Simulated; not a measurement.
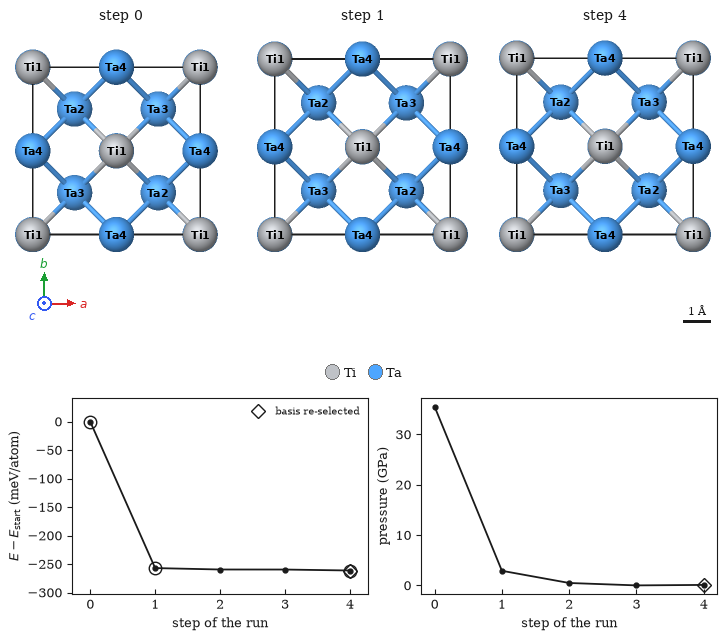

Frames of a relaxation of a crystal of Ta3Ti (a generated structure, set up in Fm-3m) (coarse preliminary run), marked on the history of the run. Style: ball-and-stick. Shown: the conventional cell (4 times the calculation's cell), along the c axis. Lengths and directions refer to the drawn axes.

All numbers below come from DFT PBE, scalar-relativistic, plane waves, PAW.

The input:
```yaml
crystal:
  lattice:
    - [0.0, 3.12973737, 3.12973737]
    - [3.12973737, 0.0, 3.12973737]
    - [3.12973737, 3.12973737, 0.0]
  atoms:
    - { symbol: Ti, position: [0.0, 0.0, 0.0] }
    - { symbol: Ta, position: [0.25, 0.25, 0.25] }
    - { symbol: Ta, position: [0.75, 0.75, 0.75] }
    - { symbol: Ta, position: [0.5, 0.5, 0.5] }
basis:
  ecutwfc: 420
kpoints:
  mp_grid: { grid: [6, 6, 6] }
hamiltonian:
  xc: pbe
scf:
  occupations: { method: gaussian, width: 0.1 }
  lower_state_search: "off"
output:
  forces: true
  stress: true
  eigenvalues: true
relax:
  adjacent_minimum: "off"
  f_tol: 0.04
  max_steps: 70
  cell: { stress_tol: 0.4 }
```

Launched with:
```bash
dft run input.yaml --threads 1 --pin off --max-ram 2560MiB --backend cpu --events-out ev --progress --plain --runs-dir out
```

Question: What happens along the run?

Answer: The energy falls by 261 meV per atom in 3 accepted moves (4 points after the start). All forces vanish by symmetry, so only the cell relaxes. The pressure goes from 35.52 to 0.10 GPa. At 1 point the geometry stayed and the basis and grid were re-selected for the new cell (energy shift of 1.7 meV per atom at most each time). The atoms keep their places relative to the cell (all moves are under 0.005 Å). The drawn cell changes as follows: a = b = c 6.259 → 6.601 Å (+5.5 %); the volume changes by +17.3 %. Near-neighbour distances that change, for instance: Ti1–Ta4 3.130 → 3.300 Å, Ta2–Ta3 3.130 → 3.300 Å, Ti1–Ta2 2.710 → 2.858 Å, Ta2–Ta4 2.710 → 2.858 Å. The space group stays Fm-3m (No. 225). The run took 12 s on 1 thread of Arm Neoverse V1, on a shared host, peak memory 0.36 GiB. Energy changes below include the shifts from bases selected anew. From step 0 to 1: volume +15.3 %, energy −257 meV per atom. From step 1 to 4: volume +1.7 %, energy −4.2 meV per atom.

```csv
step,"E − E(0), meV/atom","pressure, GPa","volume, Å³/atom",note
0,0.00,35.52,15.328,
1,-257.02,2.91,17.681,
2,-259.52,0.49,17.926,
3,-259.58,0.01,17.977,
4,-261.27,0.10,17.977,"same geometry, new basis"
```
